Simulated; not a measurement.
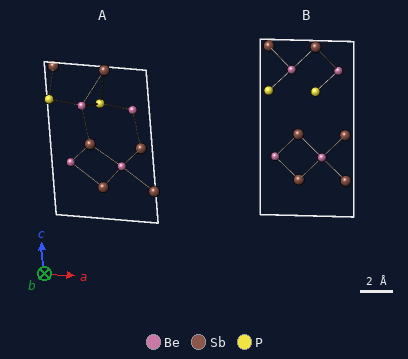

Two geometries of a crystal of Be2Sb3P (built on the Hg2I3Br-8 type type), drawn at one scale. One is the start of a relaxation, the other its converged end. A ball-and-stick model of the conventional cell (2 times the calculation's cell), seen along the b axis. Lengths and directions refer to the drawn axes.

All numbers below come from DFT, PBEsol, plane waves, PAW. Set-up: plane-wave cutoff 420 eV; k-point mesh 6 × 6 × 2; occupations fermi dirac; smearing width 0.03 eV; no spin polarisation; cell and atoms relaxed; force threshold 0.01 eV/Å; at most 120 steps.

Question: Which one is relaxed?

Answer: Structure A is the relaxed one. The energy falls by 4.062 eV per cell of the calculation in 20 accepted moves (25 points after the start). Largest force component: 2.2 eV/Å at the start, 0.0032 eV/Å at the end. Pressure: −0.59 GPa at the start and 0.01 GPa at the end. The line search rejected the trial steps at points 16, 19, 21 of the run, counted from 0. At 2 points the geometry stayed and the basis and grid were re-selected for the new cell (energy shift of 0.8 meV per cell of the calculation at most each time). The largest move relative to the cell is that of a Be atom, 0.99 Å along −c. Largest moves by element: Be 0.99 Å, P 0.71 Å, Sb 0.47 Å. Cell: a 6.032 → 6.591 Å (+9.3 %), b 4.178 → 3.684 Å (−11.8 %), c 11.303 → 9.880 Å (−12.6 %), β 91.5° → 99.3°. Volume −16.9 %. Among the contacts that change: Be–Sb 4.184 → 2.535 Å, Be–P 2.962 → 2.194 Å, P–Sb 3.559 → 2.842 Å, Be–Sb 2.978 → 3.649 Å. New near contacts form: Be–P (2.96 → 2.19 Å), Be–Sb (4.18 → 2.54 Å). Bond angles that change, for instance: Sb–Be–P 179.2° → 111.3°, Be–Sb–Sb 98.5° → 77.6°, Be–Sb–Be 91.1° → 98.0°. The space group stays Cm (No. 8).

Timing: the PBEsol relaxation behind this (6 atoms in its input) took 1.8 min (wall time) on 2 threads of AMD EPYC 7R13 (Zen 3), with a peak memory of 0.46 GiB. Command: `dft run input.yaml --threads 2 --pin off --max-ram 29491MiB --backend cpu --events-out ev --progress --plain --runs-dir out`. The host was shared with other jobs. The program was a development build.
